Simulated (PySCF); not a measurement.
# Geometry relaxation, with input and output: BSiNH$_{4}$

BSiNH$_{4}$, computed with RKS PBE0-D4/def2-TZVP, density fitting (PySCF 2.14.0).

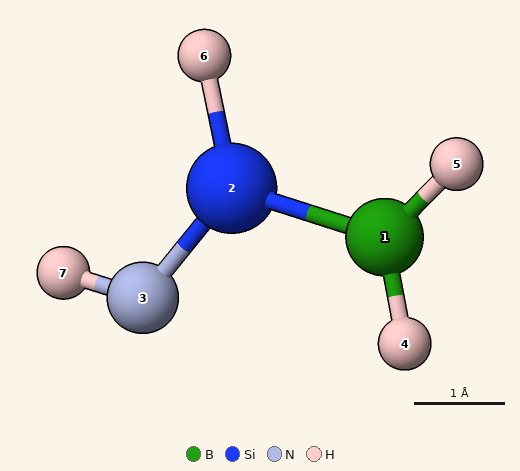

*The input geometry (ball-and-stick view, seen at a tilt; atoms are numbered from 1 in the order of the input).*

Input
```python
import json, numpy as np
from pyscf import gto, scf, dft, mp, cc
EV, BOHR = 27.211386245988, 0.529177210903
mol = gto.M(atom="""
B -1.081525 0.674135 -0.627862
Si 0.486892 0.030216 0.422785
N 0.906144 -1.549904 0.221343
H -1.647115 -0.121251 -1.348495
H -1.474904 1.822668 -0.565721
H 1.209038 0.997347 1.342497
H 1.719127 -1.887362 0.763356
""", basis="def2-tzvp", charge=0, spin=0, max_memory=4335, verbose=0)
def mean_field(mol, dm=None):
    mf = dft.RKS(mol, xc="pbe0").density_fit()
    mf.conv_tol = 1e-9; mf.grids.level = 4
    mf.kernel(dm0=dm)
    if not mf.converged: mf = mf.newton().run(mf.mo_coeff, mf.mo_occ)
    assert mf.converged
    return mf
def d4(mol):
    from pyscf.dispersion.dftd4 import DFTD4Dispersion
    real = gto.M(atom=[(mol.atom_pure_symbol(i), mol.atom_coord(i)) for i in range(7)], unit='B', charge=mol.charge, spin=None, basis='def2-svp', verbose=0)
    r = DFTD4Dispersion(real, xc="pbe0", atm=True).get_dispersion(grad=True); return r["energy"], r["gradient"]
def energy_and_gradient(mol, dm=None):
    mf = mean_field(mol, dm); e, g = d4(mol)
    return mf, (mf.e_tot + e) * EV, (mf.nuc_grad_method().kernel()[:7] + g) * EV / BOHR
out = {}
# rational-function steps on a BFGS-updated Hessian; the first Hessian (eV/A^2) comes from GFN2-xTB
H = np.load("h0.npy"); x = mol.atom_coords(unit="A").ravel(); dm = old = None; trust = 0.2; steps = []
for it in range(90):
    mol.set_geom_(x.reshape(-1, 3), unit="A"); mf, e, g = energy_and_gradient(mol, dm); g = g.ravel(); dm = mf.make_rdm1()
    print(f"relax step {it + 1}: E = {e:.6f} eV, largest force component {abs(g).max():.4f} eV/A", flush=True); steps.append([e, x.reshape(-1, 3).tolist(), (-g).reshape(-1, 3).tolist()])
    if abs(g).max() < 0.008: out['converged'] = True; break
    if old is not None:
        s, z = x - old[0], g - old[1]
        if s @ z > 1e-8: H = H + np.outer(z, z) / (s @ z) - np.outer(H @ s, H @ s) / (s @ H @ s)
        trust = max(0.03, trust / 2) if e > old[2] + 1e-4 else min(0.35, trust * 1.3)
    w, V = np.linalg.eigh(H); w = np.maximum(abs(w), 0.08); f = V.T @ g; M = np.diag(np.append(w, 0.0)); M[-1, :-1] = M[:-1, -1] = f
    dx = V @ (-f / (w - np.linalg.eigvalsh(M)[0])); big = np.linalg.norm(dx.reshape(-1, 3), axis=1).max(); dx *= min(1, trust / big)
    old = (x, g, e); x = x + dx
out.update(energy=e, forces=steps[-1][2], positions=steps[-1][1], steps=steps)
out['s2'] = mf.spin_square()[0]; out['nelec'] = mol.nelec
print(f"Total energy {out['energy']:.6f} eV, <S^2> {out['s2']:.4f}")
json.dump(out, open("out.json", "w"), default=float)
```

Machine: 2 threads of Oxide Virtual Turin-like, 27 GiB of memory available, shared host.

Run as:
```bash
OMP_NUM_THREADS=2 python run.py
```

The program's output
```
relax step 1: E = -10101.808947 eV, largest force component 0.9884 eV/A
relax step 2: E = -10101.851047 eV, largest force component 0.3635 eV/A
relax step 3: E = -10101.854384 eV, largest force component 0.0262 eV/A
relax step 4: E = -10101.854576 eV, largest force component 0.0260 eV/A
relax step 5: E = -10101.854615 eV, largest force component 0.0018 eV/A
```

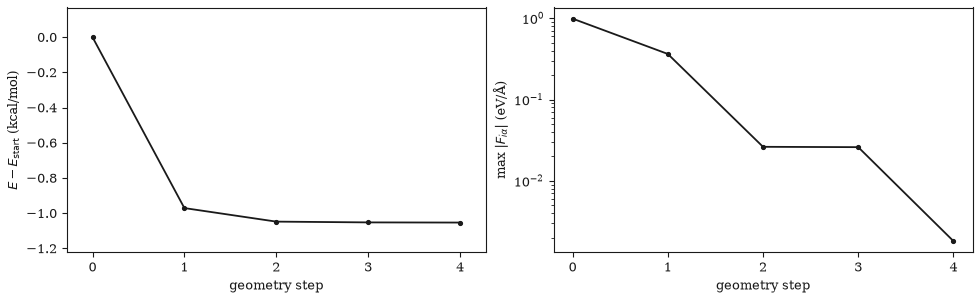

*Progress of the relaxation, step by step (the first geometry is step 0 here and step 1 in the log).*

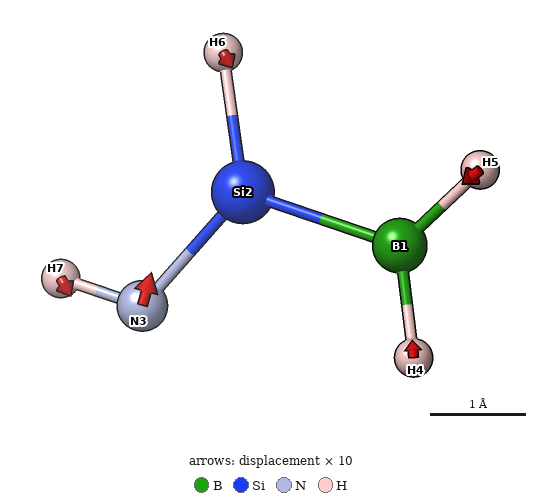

*The starting structure with the displacements as red arrows, magnified 10 times (ball-and-stick view, seen at a tilt). The two geometries are laid on each other by the best rigid fit.*

The energy falls by 1.05 kcal/mol in 4 geometry steps. The largest force component goes from 0.99 to 0.0018 eV/Å. The largest move after the best rigid fit is that of N3, 0.038 Å. By element the largest moves are N 0.038 Å, H 0.027 Å, Si 0.007 Å, B 0.005 Å. Among the contacts that change: Si2–N3 1.647 → 1.610 Å, B1–H4 1.213 → 1.191 Å, B1–H5 1.216 → 1.194 Å, Si2–H6 1.517 → 1.496 Å. Among the angles that change: Si2–N3–H7 116.7° → 120.1°. (Atoms are counted from 1 in the order of the input.)

```
Total energy -10101.854615 eV, <S^2> 0.0000
```

Trajectory as extended XYZ (Å, eV, eV/Å), 5 frames, from step=1 to step=5
```
7
Properties=species:S:1:pos:R:3:forces:R:3 step=1 energy=-10101.80895
B    -1.0815    0.6741   -0.6279   -0.3770   0.1213  -0.2731
Si    0.4869    0.0302    0.4228    0.4839  -0.9650   0.0710
N     0.9061   -1.5499    0.2213    0.2086   0.9884   0.5053
H    -1.6471   -0.1213   -1.3485    0.2233   0.3414   0.2955
H    -1.4749    1.8227   -0.5657    0.1565  -0.4735  -0.0273
H     1.2090    0.9973    1.3425   -0.1644  -0.2440  -0.2206
H     1.7191   -1.8874    0.7634   -0.5308   0.2313  -0.3505
7
Properties=species:S:1:pos:R:3:forces:R:3 step=2 energy=-10101.85105
B    -1.0806    0.6701   -0.6291    0.1471  -0.0293   0.1102
Si    0.4915    0.0294    0.4273   -0.0483  -0.3635  -0.1623
N     0.9060   -1.5236    0.2309   -0.1182   0.3475   0.0229
H    -1.6336   -0.1070   -1.3334   -0.0657  -0.0897  -0.0835
H    -1.4639    1.7929   -0.5661   -0.0547   0.1311  -0.0010
H     1.1995    0.9801    1.3278    0.0577   0.0808   0.0736
H     1.7002   -1.8764    0.7523    0.0822  -0.0769   0.0404
7
Properties=species:S:1:pos:R:3:forces:R:3 step=3 energy=-10101.85438
B    -1.0785    0.6717   -0.6266   -0.0062  -0.0126  -0.0087
Si    0.4903    0.0230    0.4244    0.0143   0.0262   0.0203
N     0.9089   -1.5207    0.2354    0.0043   0.0112   0.0075
H    -1.6377   -0.1052   -1.3356   -0.0059  -0.0002  -0.0052
H    -1.4634    1.7996   -0.5635   -0.0001   0.0093   0.0029
H     1.1997    0.9839    1.3276   -0.0111  -0.0086  -0.0120
H     1.7023   -1.8867    0.7515    0.0048  -0.0252  -0.0046
7
Properties=species:S:1:pos:R:3:forces:R:3 step=4 energy=-10101.85458
B    -1.0777    0.6708   -0.6263   -0.0056   0.0055  -0.0027
Si    0.4922    0.0250    0.4269   -0.0101   0.0121  -0.0041
N     0.9094   -1.5184    0.2376    0.0260  -0.0133   0.0166
H    -1.6379   -0.1052   -1.3362    0.0027   0.0038   0.0034
H    -1.4620    1.7999   -0.5625    0.0034  -0.0090  -0.0001
H     1.1989    0.9877    1.3281    0.0007   0.0025   0.0013
H     1.7015   -1.8935    0.7498   -0.0169  -0.0015  -0.0140
7
Properties=species:S:1:pos:R:3:forces:R:3 step=5 energy=-10101.85462
B    -1.0773    0.6697   -0.6265   -0.0002  -0.0008  -0.0005
Si    0.4928    0.0263    0.4281   -0.0001   0.0008   0.0001
N     0.9115   -1.5169    0.2414   -0.0008   0.0018   0.0001
H    -1.6371   -0.1068   -1.3360    0.0012   0.0006   0.0011
H    -1.4618    1.7983   -0.5634    0.0003  -0.0006   0.0002
H     1.1976    0.9921    1.3281   -0.0006  -0.0014  -0.0010
H     1.7024   -1.8956    0.7517    0.0003  -0.0003   0.0003
```

Key numbers

- outcome: converged
- total energy: −10101.8546 eV
- largest force (length of the vector) at the end: 0.002 eV/Å
- wall time: 35 s (CPU time 66 s)
- peak memory: 1.2 GiB
